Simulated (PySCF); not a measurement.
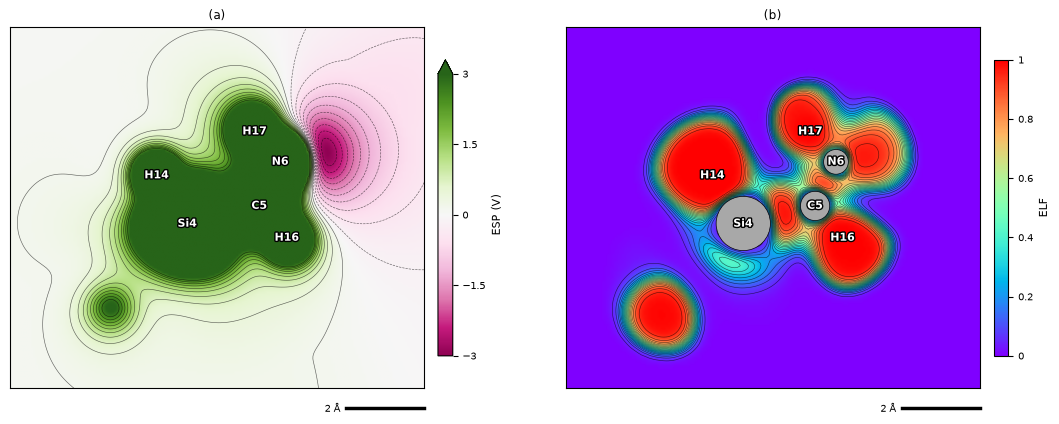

The picture shows: C$_{4}$H$_{11}$NSi (SMILES [H]/N=C\[SiH2]C(C)C). (a) molecular electrostatic potential; (b) electron localisation function on the plane of atoms C5, Si4 and H14. Grey discs cover the atomic cores in the ELF map.

Geometry: GFN2-xTB.

All numbers below come from PBE0/pcSseg-1, SCF density, gas phase, non-relativistic (PySCF).

```xyz
17

C    -0.7789    1.1742    0.8040
C    -0.7900    0.1131   -0.2963
C    -1.9994   -0.8039   -0.1348
Si    0.8350   -0.8914   -0.3240
C     2.2556    0.3266   -0.6884
N     3.2305    0.6475    0.0403
H    -1.6941    1.7649    0.7751
H    -0.7102    0.7088    1.7857
H     0.0664    1.8502    0.6864
H    -0.8943    0.6325   -1.2564
H    -2.0429   -1.5328   -0.9410
H    -2.9243   -0.2277   -0.1439
H    -1.9481   -1.3442    0.8081
H     1.0783   -1.5297    0.9764
H     0.8106   -1.8922   -1.3953
H     2.2401    0.8353   -1.6535
H     3.2586    0.1809    0.9477
```

Question: What do the fields say about this system?

Answer:
- Atoms in the plane: Si, C, N and H.
- C–N (1.26 Å): the ELF peaks at about 0.90 between the atoms; a short, multiple covalent bond.
- C–Si (1.91 Å): the ELF peaks at about 1 between the atoms, as expected for a covalent bond.
- N–H (1.02 Å): the ELF climbs to about 1 towards the hydrogen, as it does in any bond to H: an ordinary covalent bond to hydrogen.
- C–H (1.09 Å): the ELF climbs to about 1 towards the hydrogen; a covalent bond by its length.
- Si–H (1.47 Å): the ELF climbs to about 1 towards the hydrogen.
- The ELF also peaks beside N6, away from the bonds: lone-pair regions.
- Outside the dense part of the molecule the potential is most negative (−3.0 V) near N6.

The PBE0/pcSseg-1 NMR shielding run behind this (17 atoms in its input) took 49 s of wall time on one thread of Arm Neoverse N1, with a peak memory of 0.75 GiB. The host was shared, so the time is rough.
